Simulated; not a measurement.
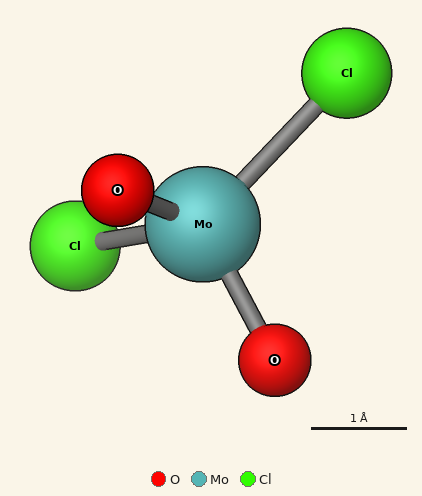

*The structure as given in the input (ball-and-stick view, seen at a tilt). Sticks mark near contacts.*

## Run report: MoCl$_{2}$O$_{2}$, energy and gradient calculation

System: MoCl$_{2}$O$_{2}$.
Method: PBE/def2-TZVP, RKS, core potentials def2-TZVP.

The geometry comes from this level: PBE0-D4/def2-TZVP.

### Input file
```yaml
crystal:
  periodic: [false, false, false]
  atoms:
    - {symbol: O, position_ang: [0.160790, -0.193810, 1.710330]}
    - {symbol: Mo, position_ang: [0.067390, -0.061640, 0.055230]}
    - {symbol: O, position_ang: [1.227030, -1.074450, -0.573270]}
    - {symbol: Cl, position_ang: [-1.960190, -0.720580, -0.637400]}
    - {symbol: Cl, position_ang: [0.504990, 2.050480, -0.554890]}
basis:
  gaussian:
    orbitals: def2-TZVP
output: {forces: true, orbitals: {seedname: orbitals}}
accuracy: high
hamiltonian:
  xc: {name: PBE}
```

Launched with:
```bash
dft run job.yaml --threads 1 --pin off --max-ram 3480MiB --events-out events.jsonl --progress --plain --runs-dir runs
```

### The program's output
```
Functional definition: PBE
  name "PBE"
  parameter kappa = 0.804
  parameter beta = 0.06672455060314922
  exchange = pbe_x(kappa = kappa, mu = beta*pi^2/3)
  correlation = pbe_c(beta = beta)
2929 factors; integrals over basis functions are off by at most 1.3e-8 eV
mean field evaluation 1: about -30973.9039 eV, gradient 1.0e2 eV
mean field evaluation 2: about -30597.1284 eV, gradient 3.6e2 eV
mean field evaluation 4: about -30985.4727 eV, gradient 4.7e1 eV
mean field evaluation 8: about -30990.8000 eV, gradient 7.6e-1 eV
mean field evaluation 16: about -30990.7976 eV, gradient 1.3e-2 eV
mean field -30990.79763123 eV, -1138.8908066306 hartree, gradient 2.6e-8 eV, S^2 0.000000; 0 other end points of the search recorded, 0 dependent functions left out
the calculation of the forces begins
reference -30990.79763710 eV, -1138.8908068463 hartree; 32, 32 occupied and 144, 144 virtual orbitals, 2929 factors
Total energy: -30990.79763710 eV, -1138.8908068463 hartree
Atom 0 at     0.160790    -0.193810     1.710330 Å, force     0.107770    -0.144211     1.614314 eV/Å
Atom 1 at     0.067390    -0.061640     0.055230 Å, force    -1.009146     0.922134    -0.826935 eV/Å
Atom 2 at     1.227030    -1.074450    -0.573270 Å, force     1.138335    -0.995194    -0.592927 eV/Å
Atom 3 at    -1.960190    -0.720580    -0.637400 Å, force    -0.317605    -0.115575    -0.103685 eV/Å
Atom 4 at     0.504990     2.050480    -0.554890 Å, force     0.080646     0.332846    -0.090767 eV/Å
Dipole moment:    -0.155754     0.142339    -0.127613 e Å
```

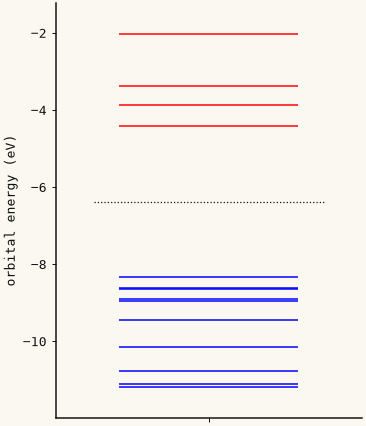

*Orbital energies near the frontier; the dotted line parts filled from empty levels, and levels within 0.02 eV of each other stand side by side.*

Highest filled −8.34 eV, lowest empty −4.42 eV, 3.92 eV apart.

### Results in brief

```tsv
quantity	value
outcome	converged
total energy	−1138.890807 hartree
basis functions	176
largest force	1.624 eV/Å
SCF solution under orbital rotations	stable
HOMO	−8.34 eV
LUMO	−4.42 eV
dipole moment	1.18 D
hardware	1 thread of Arm Neoverse V2, 24 GiB of memory available, shared host
wall time	26 s
peak memory	0.68 GiB
```
